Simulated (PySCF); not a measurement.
```tsv
atom	x (Å)	y (Å)	z (Å)
C	3.4607	2.2942	0.0844
O	2.2677	1.6683	0.4714
C	1.2579	1.7478	-0.5072
C	-0.0080	1.0783	0.0214
C	0.2262	-0.3697	0.3619
C	0.9909	-1.4302	-0.4589
C	0.5136	-2.1704	0.8010
C	-0.8388	-1.4569	0.6244
C	0.9785	-0.9345	1.5788
F	0.4173	-0.7298	2.8147
H	3.3134	3.3691	-0.0822
H	3.8646	1.8513	-0.8357
H	4.1683	2.1479	0.8980
H	1.0485	2.8020	-0.7500
H	1.5909	1.2469	-1.4311
H	-0.7880	1.1542	-0.7395
H	-0.3414	1.5993	0.9208
H	0.5338	-1.7353	-1.3965
H	2.0641	-1.2882	-0.5684
H	0.6808	-3.2087	1.0607
H	-1.4480	-1.3363	1.5155
H	-1.4414	-1.7607	-0.2284
H	2.0437	-0.7285	1.6747
```

Geometry: GFN2-xTB.

Level of theory: PBE0/pcSseg-1, SCF density, gas phase, non-relativistic (PySCF 2.14.0).

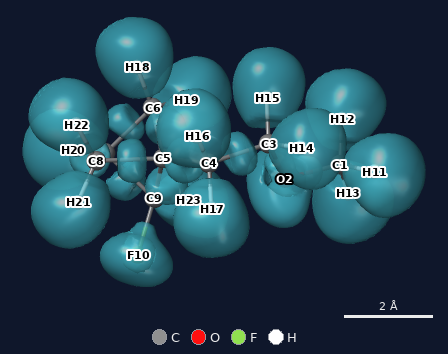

C₈H₁₃FO. Isosurface of the electron localisation function at 0.75 (cyan), seen from one side. Only the valence region is drawn (cores and ρ < 0.01 e/Å³ removed).

Where are the electrons localised?

Answer. At this value the surface marks out eight regions between bonded C–C atoms (shared pairs), 13 regions around hydrogen nuclei, one region on F in which the atom's valence shell and bonds are merged and one region on O in which the atom's valence shell and bonds are merged.

Values along some short contacts:
C–F (1.37 Å): the ELF peaks at about 0.85 between the atoms (a polar covalent bond). C–O (1.40 Å): the ELF peaks at about 0.90 between the atoms, as expected for a shared but strongly polarised pair.

The PBE0/pcSseg-1 NMR shielding run behind this (23 atoms in its input) took 2.1 min of wall time on one thread of Arm Neoverse N1, with a peak memory of 1.1 GiB. The host was shared with other jobs, which can slow a run.
